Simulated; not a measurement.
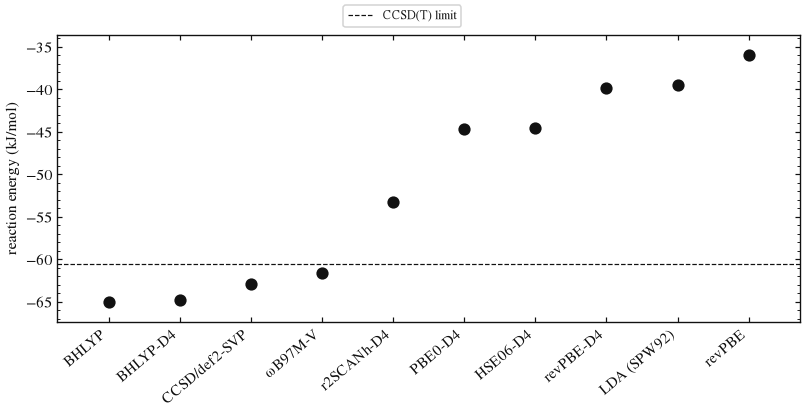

Electronic reaction energy of CH₇FSi₂ (C[SiH](F)[SiH3]) + SiNH₄F (N[SiH2]F) → Si₂NH₆F (F[SiH2]N[SiH3]) + CH₅FSi (C[SiH2]F) (SMILES in brackets) at several levels (functionals in def2-TZVPP unless a basis is named), isolated molecules at PBE0-D4 triple-zeta geometries, minima by their frequencies, no zero-point or thermal terms. The line is frozen-core CCSD(T) at the basis limit (MP2 extrapolated from triple and quadruple zeta, plus CCSD(T) less MP2 in a smaller set). No dispersion term is added to BHLYP and revPBE. The distance of CCSD/def2-SVP to the limit includes basis error.

> Which level comes closest to the line (CCSD(T) limit), and which misses most?

Closest ωB97M-V (−61.7 kJ/mol), against −60.5 kJ/mol; farthest revPBE (−35.9 kJ/mol).

> Give the values.

```
        level  kJ/mol  less CCSD(T) limit
        BHLYP   −65.0                −4.5
     BHLYP-D4   −64.8                −4.3
CCSD/def2-SVP   −63.0                −2.4
      ωB97M-V   −61.7                −1.2
   r2SCANh-D4   −53.3                 7.2
      PBE0-D4   −44.6                15.9
     HSE06-D4   −44.6                15.9
    revPBE-D4   −39.8                20.7
  LDA (SPW92)   −39.5                21.0
       revPBE   −35.9                24.6
CCSD(T) limit   −60.5                 0.0
```

Caveats: one conformer of each flexible molecule.
